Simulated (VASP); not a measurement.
# 1T-PtS2 monolayer and its bilayer, part 3 of 5

Aim: relax 1T-PtS2 monolayer, place its levels against the vacuum, then find how two sheets stack and bind.

VASP 6.6.1, plane waves and PAW; the level of theory is named at each step.

So far. Step 6 (The slab in a field, field 0.1): Energy at zero smearing: -16.28067 eV.

## (7) With spin-orbit coupling

This step: PBE with D3(BJ), spin-orbit coupling; plane waves and PAW (Pt, S) (VASP 6.6.1).

For heavy elements spin-orbit coupling shifts the highest filled levels.

Input file INCAR:

```
SYSTEM = PtS2
PREC = Normal
ENCUT = 350
EDIFF = 1E-06
NELM = 120
ISMEAR = 0
SIGMA = 0.03
LREAL = .FALSE.
ALGO = Fast
GGA = PE
IVDW = 12
LNONCOLLINEAR = .TRUE.
MAGMOM = 0 0 0 0 0 0 0 0 0
NBANDS = 34
GGA_COMPAT = .FALSE.
LASPH = .TRUE.
LSORBIT = .TRUE.
LMAXMIX = 4
LWAVE = .FALSE.
LCHARG = .FALSE.
KPAR = 4
IDIPOL = 3
LDIPOL = .TRUE.
DIPOL = 0.5 0.5 0.5
```

Input file POSCAR:

```
PtS2
1.0
    3.5331162050      0.0000000000      0.0000000000
   -1.7665581025      3.0597683881      0.0000000000
    0.0000000000      0.0000000000     22.0000000000
Pt S
1 2
Direct
    0.0000000000      0.0000000000      0.5000000000
    0.3333333333      0.6666666667      0.4434817369
    0.6666666667      0.3333333333      0.5565182631
```

Input file KPOINTS:

```
Automatic mesh
0
Gamma
12 12 1
0 0 0
```

Input file KPOINTS_OPT:

```
Line mode
14
Line-mode
Reciprocal
  0.00000000   0.00000000   0.00000000 GAMMA
  0.50000000   0.00000000   0.00000000 M

  0.50000000   0.00000000   0.00000000 M
  0.33333333   0.33333333   0.00000000 K

  0.33333333   0.33333333   0.00000000 K
  0.00000000   0.00000000   0.00000000 GAMMA
```

The projector-augmented-wave data sets are Pt and S (PBE family, release 64).

Command:

```bash
mpirun -np 4 vasp_ncl
```

Output:

```text
[... set-up lines as in an earlier step ...]
 entering main loop
       N       E                     dE             d eps       ncg     rms          rms(c)
DAV:   1     0.151784362220E+03    0.15178E+03   -0.61331E+03  1324   0.704E+02
DAV:   2     0.159860835101E+01   -0.15019E+03   -0.13874E+03  1886   0.170E+02
DAV:   3    -0.167916057910E+02   -0.18390E+02   -0.18118E+02  1612   0.682E+01
DAV:   4    -0.172484525123E+02   -0.45685E+00   -0.45541E+00  1716   0.123E+01
DAV:   5    -0.172570963599E+02   -0.86438E-02   -0.86371E-02  1708   0.173E+00    0.196E+01
RMM:   6    -0.160373636082E+02    0.12197E+01   -0.70070E+00  1428   0.150E+01    0.119E+01
RMM:   7    -0.158638701563E+02    0.17349E+00   -0.82245E-01  1353   0.606E+00    0.580E+00
RMM:   8    -0.158390107218E+02    0.24859E-01   -0.52895E-02  1471   0.163E+00    0.195E+00
RMM:   9    -0.158341144287E+02    0.48963E-02   -0.40071E-02  1555   0.114E+00    0.274E-01
RMM:  10    -0.158349864725E+02   -0.87204E-03   -0.68799E-03  1768   0.499E-01    0.146E-01
RMM:  11    -0.158351908450E+02   -0.20437E-03   -0.14317E-03  1791   0.215E-01    0.650E-02
RMM:  12    -0.158352478561E+02   -0.57011E-04   -0.15655E-04  1573   0.806E-02    0.367E-02
RMM:  13    -0.158352455791E+02    0.22771E-05   -0.40504E-05  1696   0.392E-02    0.207E-02
RMM:  14    -0.158352527557E+02   -0.71766E-05   -0.13736E-05  1702   0.195E-02    0.918E-03
RMM:  15    -0.158352572697E+02   -0.45140E-05   -0.17253E-06  1268   0.793E-03    0.311E-03
RMM:  16    -0.158352595788E+02   -0.23091E-05   -0.27745E-07  1089   0.344E-03    0.246E-03
RMM:  17    -0.158352622546E+02   -0.26759E-05   -0.25188E-07  1103   0.281E-03    0.608E-04
RMM:  18    -0.158352629751E+02   -0.72052E-06   -0.47135E-08   947   0.147E-03
   1 F= -.16667266E+02 E0= -.16667266E+02  d E =-.643952E-13  mag=     0.0000    -0.0000    -0.0000
 Start KPOINTS_OPT (optional k-point list driver)
k-point batch [1-19\42]
       N       E                     dE             ncg
DAV:   1    -0.160623916515E+03   -0.70167E+04     1300
DAV:   2    -0.310406432711E+04   -0.29434E+04     1900
DAV:   3    -0.344774011657E+04   -0.34368E+03     1624
DAV:   4    -0.345578284368E+04   -0.80427E+01     1638
DAV:   5    -0.345594685478E+04   -0.16401E+00     1764
DAV:   6    -0.345595225619E+04   -0.54014E-02     1732
DAV:   7    -0.345595245301E+04   -0.19682E-03     1762
DAV:   8    -0.345595246550E+04   -0.12493E-04     1640
DAV:   9    -0.345595246580E+04   -0.29956E-06     1238
[...]
k-point batch [39-42\42]
       N       E                     dE             ncg
DAV:   1     0.766904278962E+04   -0.12507E+03      272
DAV:   2     0.709919166260E+04   -0.56985E+03      350
DAV:   3     0.700898827255E+04   -0.90203E+02      354
DAV:   4     0.700635792925E+04   -0.26303E+01      358
DAV:   5     0.700628215012E+04   -0.75779E-01      390
DAV:   6     0.700628047885E+04   -0.16713E-02      400
DAV:   7     0.700628046205E+04   -0.16802E-04      398
DAV:   8     0.700628046177E+04   -0.28227E-06      358
```

It took 74 s on 4 MPI ranks of AMD EPYC 7R43, shared host; peak memory 1.7 GiB.

Parts of OUTCAR (step 7):

```text
   k-points           NKPTS =     19   k-points in BZ     NKDIM =     19   number of bands    NBANDS=     34

   NELECT =      22.0000    total number of electrons

 dipolmoment           0.000000      0.000000     -0.000000 electrons x Angstroem

 E-fermi :  -3.3040

 k-point     1 :       0.0000    0.0000    0.0000
  band No.  band energies     occupation
    ...
     18      -4.2548      1.00000
     19      -3.8579      1.00000
     20      -3.8579      1.00000
     21      -3.6524      1.00000
     22      -3.6524      1.00000
     23      -0.3798      0.00000
     24      -0.3798      0.00000
     25      -0.1325      0.00000
     26      -0.1325      0.00000
     27       1.9180      0.00000
    ...

 Edisp (eV)   -0.83200

  Total       0.07075     0.07075     0.00979    -0.00000     0.00000     0.00000
  in kB       0.47661     0.47661     0.06596    -0.00000     0.00000     0.00000
  external pressure =        0.34 kB  Pullay stress =        0.00 kB

 POSITION                                       TOTAL-FORCE (eV/Angst)
 -----------------------------------------------------------------------------------
      0.00000      0.00000     11.00000        -0.000000      0.000000      0.000000
     -0.00000      2.03985      9.75660         0.000000     -0.000000     -0.041206
      1.76656      1.01992     12.24340        -0.000000      0.000000      0.041206
 -----------------------------------------------------------------------------------
    total drift:                                0.000000      0.000000     -0.000000

  FREE ENERGIE OF THE ION-ELECTRON SYSTEM (eV)
  ---------------------------------------------------
  free  energy   TOTEN  =       -16.6672655177 eV

  energy  without entropy=      -16.6672655177  energy(sigma->0) =      -16.66726552

 vacuum level on the upper side and lower side of the slab         2.545         2.545

 Spin-Orbit-Coupling matrix elements
 Ion:    1  E_soc:     -0.7741535
 Ion:    2  E_soc:      0.0008559
 Ion:    3  E_soc:      0.0008559

[... 7 parts as in an earlier step ...]

[... 8 further parts left out ...]
```

This step gave:

* electronic cycles: 18
* free energy (TOTEN): -16.67 eV
* Fermi energy: -3.304 eV
* least gap on mesh and path: 1.770 eV
* least direct gap on mesh and path: 1.850 eV
* dipole moment: 0, 0, 0 e·Å

On-site spin-orbit energy by atom:

```csv
atom,on-site spin-orbit energy (eV)
Pt1,-0.774
S2,0.001
S3,0.001
```

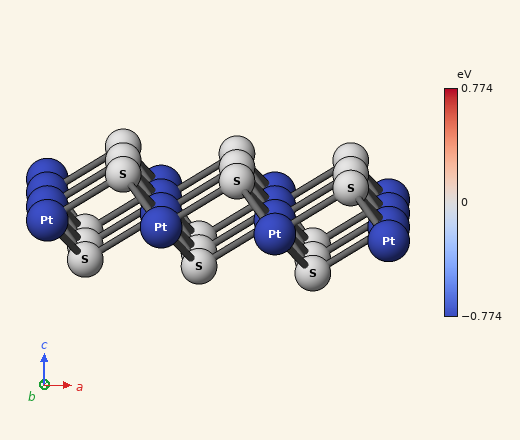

Atoms coloured by on-site spin-orbit energy. 3×3×1 cells are drawn. Some periodic images of atoms are drawn too.

The electronic bands at the labelled points (eV, zero at the valence-band top; v1 is the highest filled band, c1 the lowest empty one):

```csv
point,v4,v3,v2,v1,c1,c2,c3,c4
Γ,-0.41,-0.41,-0.20,-0.20,3.07,3.07,3.32,3.32
M,-1.51,-1.51,-1.50,-1.50,2.79,2.79,3.04,3.04
K,-0.86,-0.86,-0.65,-0.65,2.10,2.10,2.19,2.19
Γ,-0.41,-0.41,-0.20,-0.20,3.07,3.07,3.32,3.32
```

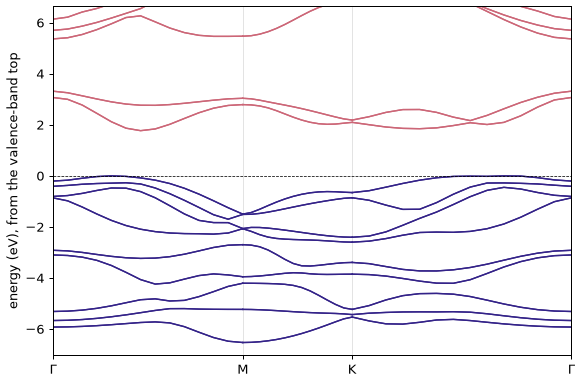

Electronic bands along the path; lines of filled and empty bands in two colours.

## (8) A rigid stacking

This step: PBE with D3(BJ); plane waves and PAW (Pt, S) (VASP 6.6.1).

System of this step: bilayer of 1T-PtS2 monolayer. The cell holds 6 atoms: 2 Pt and 4 S. Its edges and angles: a = 3.533 Å, b = 3.533 Å, c = 25.074 Å, α = 90.0°, β = 90.0°, γ = 120.0°. upper sheet same orientation, shifted by (0.00, 0.00). Vacuum lies along c.

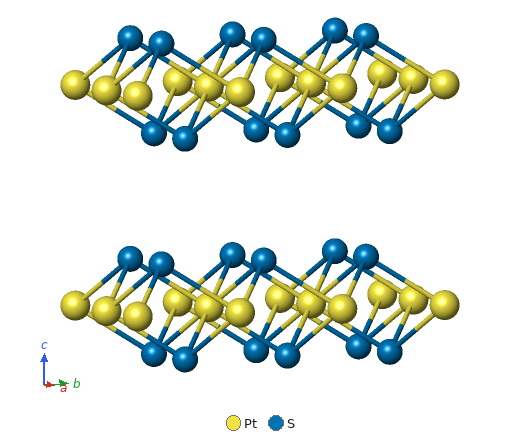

The cell of this step (platinum yellow, sulfur blue). 2×3×1 cells are drawn. Some periodic images of atoms are drawn too.

Two rigid sheets are set at a typed distance in several high-symmetry stackings, to find where to start. The upper sheet is shifted or turned in the plane and never flipped over.

Input file INCAR:

```
SYSTEM = PtS2
PREC = Normal
ENCUT = 350
EDIFF = 1E-05
NELM = 120
ISMEAR = 0
SIGMA = 0.03
LREAL = .FALSE.
ALGO = Fast
GGA = PE
IVDW = 12
NBANDS = 28
LASPH = .TRUE.
LORBIT = 11
LWAVE = .FALSE.
LCHARG = .FALSE.
KPAR = 4
IDIPOL = 3
LDIPOL = .TRUE.
DIPOL = 0.5 0.5 0.5
```

Input file POSCAR:

```
PtS2
1.0
    3.5331162050      0.0000000000      0.0000000000
   -1.7665581025      3.0597683881      0.0000000000
    0.0000000000      0.0000000000     25.0736071528
Pt S
2 4
Direct
    0.0000000000      0.0000000000      0.3885919500
    0.0000000000      0.0000000000      0.6114080500
    0.3333333300      0.6666666700      0.3390018800
    0.6666666700      0.3333333300      0.4381820100
    0.3333333300      0.6666666700      0.5618179900
    0.6666666700      0.3333333300      0.6609981200
```

KPOINTS is that of step 7.

Command:

```bash
mpirun -np 4 vasp_std
```

Output:

```text
[banner, memory and clock lines left out]
running    4 mpi-ranks, on    1 nodes
 distrk:  each k-point on    1 cores,    4 groups
 distr:  one band on    1 cores,    1 groups

 POSCAR found type information on POSCAR PtS
 POSCAR found :  2 types and       6 ions
 LDA part: xc-table for (Slater+PW92), standard interpolation
 POSCAR, INCAR and KPOINTS ok, starting setup
 FFT: planning ... GRIDC
 FFT: planning ... GRID_SOFT
 FFT: planning ... GRID
 WAVECAR not read
 entering main loop
       N       E                     dE             d eps       ncg     rms          rms(c)
DAV:   1     0.288082799330E+03    0.28808E+03   -0.14463E+04  1064   0.932E+02
DAV:   2    -0.471435458724E+01   -0.29280E+03   -0.28444E+03  1460   0.216E+02
DAV:   3    -0.327960786474E+02   -0.28082E+02   -0.27597E+02  1284   0.754E+01
DAV:   4    -0.335922235288E+02   -0.79614E+00   -0.79130E+00  1372   0.139E+01
DAV:   5    -0.336118355377E+02   -0.19612E-01   -0.19601E-01  1348   0.218E+00    0.252E+01
RMM:   6    -0.312683429233E+02    0.23435E+01   -0.14762E+01  1096   0.184E+01    0.150E+01
RMM:   7    -0.309553594811E+02    0.31298E+00   -0.19541E+00  1076   0.797E+00    0.611E+00
RMM:   8    -0.308718656568E+02    0.83494E-01   -0.21371E-01  1154   0.266E+00    0.895E-01
RMM:   9    -0.308781041424E+02   -0.62385E-02   -0.11213E-01  1174   0.147E+00    0.318E-01
RMM:  10    -0.308779128365E+02    0.19131E-03   -0.12938E-02  1235   0.680E-01    0.243E-01
RMM:  11    -0.308782261364E+02   -0.31330E-03   -0.41905E-03  1510   0.309E-01    0.185E-01
RMM:  12    -0.308778485884E+02    0.37755E-03   -0.18471E-03  1144   0.201E-01    0.105E-01
RMM:  13    -0.308778446422E+02    0.39463E-05   -0.20448E-04  1209   0.693E-02    0.837E-02
RMM:  14    -0.308778248941E+02    0.19748E-04   -0.28454E-05   838   0.314E-02    0.600E-02
RMM:  15    -0.308778224260E+02    0.24681E-05   -0.40215E-05   907   0.272E-02
   1 F= -.32840613E+02 E0= -.32840613E+02  d E =-.697994E-15
```

Run time: 16 s. Hardware: 4 MPI ranks; peak memory 0.76 GiB.

OUTCAR, selected parts (step 8):

```text
   k-points           NKPTS =     19   k-points in BZ     NKDIM =     19   number of bands    NBANDS=     28

   ENCUT  =  350.0 eV  25.72 Ry    5.07 a.u.   5.39  5.39 38.25*2*pi/ulx,y,z

   NELECT =      44.0000    total number of electrons

 E-fermi :  -0.8528

 k-point     1 :       0.0000    0.0000    0.0000
  band No.  band energies     occupation
    ...
     18      -1.6600      2.00000
     19      -1.6600      2.00000
     20      -1.6131      2.00000
     21      -1.6131      2.00000
     22      -1.4713      2.00000
     23       1.7942      0.00000
     24       1.7942      0.00000
     25       1.9070      0.00000
     26       1.9070      0.00000
     27       4.1319      0.00000
    ...

 Edisp (eV)   -1.96279

  Total      -0.00809    -0.00809    -0.84914    -0.00000     0.00000    -0.00000
  in kB      -0.04781    -0.04781    -5.01912    -0.00000     0.00000    -0.00000
  external pressure =       -1.70 kB  Pullay stress =        0.00 kB

 POSITION                                       TOTAL-FORCE (eV/Angst)
 -----------------------------------------------------------------------------------
      0.00000      0.00000      9.74340        -0.000000      0.000000      0.132719
      0.00000      0.00000     15.33021        -0.000000      0.000000     -0.132719
     -0.00000      2.03985      8.50000        -0.000000      0.000000     -0.016501
      1.76656      1.01992     10.98680        -0.000000     -0.000000      0.025807
     -0.00000      2.03985     14.08680         0.000000     -0.000000     -0.025807
      1.76656      1.01992     16.57361         0.000000      0.000000      0.016501
 -----------------------------------------------------------------------------------
    total drift:                                0.000000      0.000000     -0.000000

  FREE ENERGIE OF THE ION-ELECTRON SYSTEM (eV)
  ---------------------------------------------------
  free  energy   TOTEN  =       -32.8406128647 eV

  energy  without entropy=      -32.8406128647  energy(sigma->0) =      -32.84061286

 vacuum level on the upper side and lower side of the slab         4.870         4.870

[... 2 parts as in an earlier step ...]

[... 14 further parts left out ...]
```

Numbers from this step:

```
electronic cycles              : 15
electrons                      : 44
free energy (TOTEN)            : -32.84 eV
Fermi energy                   : -0.8528 eV
gap on the k-mesh              : 1.287 eV
least direct gap on the k-mesh : 1.571 eV
```

Force by atom:

```csv
atom,x (eV/Å),y (eV/Å),z (eV/Å),size
Pt1,0.000,0.000,0.133,0.133
Pt2,0.000,0.000,-0.133,0.133
S3,0.000,0.000,-0.017,0.017
S4,0.000,0.000,0.026,0.026
S5,0.000,0.000,-0.026,0.026
S6,0.000,0.000,0.017,0.017
```

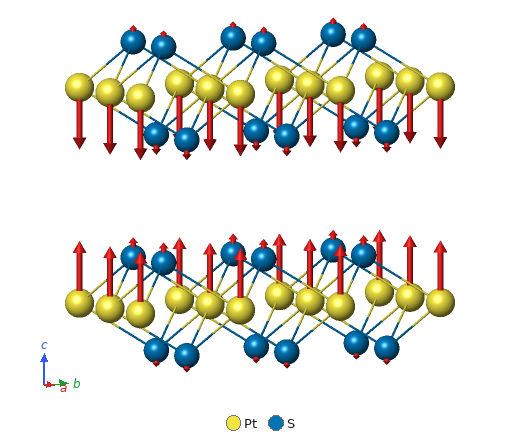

Force as arrows, the longest 0.133 eV/Å. 2×3×1 cells are drawn. Some periodic images of atoms are drawn too.

Energy at zero smearing: -32.84061 eV.

## (9) A rigid stacking

INCAR is that of step 8.

Input file POSCAR:

```
PtS2
1.0
    3.5331162050      0.0000000000      0.0000000000
   -1.7665581025      3.0597683881      0.0000000000
    0.0000000000      0.0000000000     25.0736071528
Pt S
2 4
Direct
    0.0000000000      0.0000000000      0.3885919500
    0.3333333300      0.6666666700      0.6114080500
    0.3333333300      0.6666666700      0.3390018800
    0.6666666700      0.3333333300      0.4381820100
    0.6666666700      0.3333333300      0.5618179900
    0.0000000000      1.0000000000      0.6609981200
```

KPOINTS is that of step 8.

Command:

```bash
mpirun -np 4 vasp_std
```

Output:

```text
[... set-up lines as in an earlier step ...]
 entering main loop
       N       E                     dE             d eps       ncg     rms          rms(c)
DAV:   1     0.287450553151E+03    0.28745E+03   -0.14490E+04  1064   0.932E+02
DAV:   2    -0.438253089982E+01   -0.29183E+03   -0.28281E+03  1456   0.216E+02
DAV:   3    -0.326054962785E+02   -0.28223E+02   -0.27672E+02  1284   0.752E+01
DAV:   4    -0.334133342482E+02   -0.80784E+00   -0.79612E+00  1400   0.138E+01
[...]
RMM:  12    -0.307335820558E+02    0.10635E-03   -0.89167E-04  1179   0.161E-01    0.917E-02
RMM:  13    -0.307335919102E+02   -0.98544E-05   -0.18614E-04  1244   0.761E-02    0.572E-02
RMM:  14    -0.307335911624E+02    0.74778E-06   -0.43202E-05   898   0.366E-02
   1 F= -.32691767E+02 E0= -.32691767E+02  d E =-.377649E-15
```

Run time: 16 s. Hardware: 4 MPI ranks; peak memory 0.77 GiB; 62 s of CPU time.

OUTCAR, selected parts (step 9):

```text
 Edisp (eV)   -1.95818

  Total       0.14844     0.14844     0.83551    -0.00000     0.00000    -0.00000
  in kB       0.87743     0.87743     4.93855    -0.00000     0.00000    -0.00000
  external pressure =        2.23 kB  Pullay stress =        0.00 kB

 POSITION                                       TOTAL-FORCE (eV/Angst)
 -----------------------------------------------------------------------------------
      0.00000      0.00000      9.74340        -0.000000      0.000000     -0.017128
     -0.00000      2.03985     15.33021         0.000000     -0.000000      0.017128
     -0.00000      2.03985      8.50000         0.000000      0.000000      0.002740
      1.76656      1.01992     10.98680        -0.000000      0.000000     -0.296158
      1.76656      1.01992     14.08680         0.000000      0.000000      0.296158
      0.00000      0.00000     16.57361         0.000000      0.000000     -0.002740
 -----------------------------------------------------------------------------------
    total drift:                               -0.000003     -0.000001     -0.000202

  FREE ENERGIE OF THE ION-ELECTRON SYSTEM (eV)
  ---------------------------------------------------
  free  energy   TOTEN  =       -32.6917674607 eV

  energy  without entropy=      -32.6917674607  energy(sigma->0) =      -32.69176746

[... 2 parts as in an earlier step ...]

[... 1 further part left out ...]
[key lines of the parts left out:]
E-fermi :  -0.6299
```

Energy at zero smearing: -32.69177 eV.

## (10) A rigid stacking

INCAR is that of step 9.

Input file POSCAR:

```
PtS2
1.0
    3.5331162050      0.0000000000      0.0000000000
   -1.7665581025      3.0597683881      0.0000000000
    0.0000000000      0.0000000000     25.0736071528
Pt S
2 4
Direct
    0.0000000000      0.0000000000      0.3885919500
    0.6666666700      0.3333333300      0.6114080500
    0.3333333300      0.6666666700      0.3390018800
    0.6666666700      0.3333333300      0.4381820100
    1.0000000000      0.0000000000      0.5618179900
    0.3333333300      0.6666666700      0.6609981200
```

KPOINTS is that of step 9.

Command:

```bash
mpirun -np 4 vasp_std
```

Output:

```text
[... set-up lines as in an earlier step ...]
 entering main loop
       N       E                     dE             d eps       ncg     rms          rms(c)
DAV:   1     0.287131643175E+03    0.28713E+03   -0.14481E+04  1064   0.932E+02
DAV:   2    -0.476985871087E+01   -0.29190E+03   -0.28253E+03  1472   0.216E+02
DAV:   3    -0.327717606250E+02   -0.28002E+02   -0.27369E+02  1244   0.751E+01
DAV:   4    -0.335843925018E+02   -0.81263E+00   -0.80771E+00  1412   0.140E+01
[...]
RMM:  13    -0.308668317773E+02    0.15811E-04   -0.17054E-04  1195   0.703E-02    0.862E-02
RMM:  14    -0.308668203678E+02    0.11409E-04   -0.34109E-05   874   0.327E-02    0.644E-02
RMM:  15    -0.308668195655E+02    0.80225E-06   -0.26275E-05   769   0.243E-02
   1 F= -.32828665E+02 E0= -.32828665E+02  d E =-.844994E-17
```

Run time: 24 s. Hardware: 4 MPI ranks; peak memory 0.75 GiB; 91 s of CPU time.

From OUTCAR (step 10):

```text
 Edisp (eV)   -1.96185

  Total      -0.08322    -0.08322    -0.60315     0.00000    -0.00000     0.00000
  in kB      -0.49188    -0.49188    -3.56511     0.00000    -0.00000     0.00000
  external pressure =       -1.52 kB  Pullay stress =        0.00 kB

 POSITION                                       TOTAL-FORCE (eV/Angst)
 -----------------------------------------------------------------------------------
      0.00000      0.00000      9.74340         0.000000      0.000000      0.078079
      1.76656      1.01992     15.33021        -0.000000      0.000000     -0.078079
     -0.00000      2.03985      8.50000        -0.000000      0.000000     -0.005029
      1.76656      1.01992     10.98680        -0.000000      0.000000      0.013771
      0.00000      0.00000     14.08680         0.000000      0.000000     -0.013771
     -0.00000      2.03985     16.57361         0.000000      0.000000      0.005029
 -----------------------------------------------------------------------------------
    total drift:                                0.000004     -0.000002      0.000449

  FREE ENERGIE OF THE ION-ELECTRON SYSTEM (eV)
  ---------------------------------------------------
  free  energy   TOTEN  =       -32.8286646021 eV

  energy  without entropy=      -32.8286646021  energy(sigma->0) =      -32.82866460

[... 2 parts as in an earlier step ...]

[... 1 further part left out ...]
[key lines of the parts left out:]
E-fermi :  -0.8564
```

Energy at zero smearing: -32.82866 eV.

(Part 3 of 5 ends here.)

[Lines on the potential files, build, host, timing and source positions are cut from VASP's logs without a mark.]

[Logs are printed without paths, hosts, clocks, repeated set-up lines and the standing remarks that a program may print on its own settings, such as how far it seeks lower states.]

[Hosts, paths, dates, database ids (printed as entryN), source tags and the programs' standing remarks are cut or masked in the printed files.]

[Runs that stopped without an error message from VASP are left out.]

[In band tables of VASP the shares of atoms and orbitals are scaled to a sum of 1 inside the atoms' spheres.]
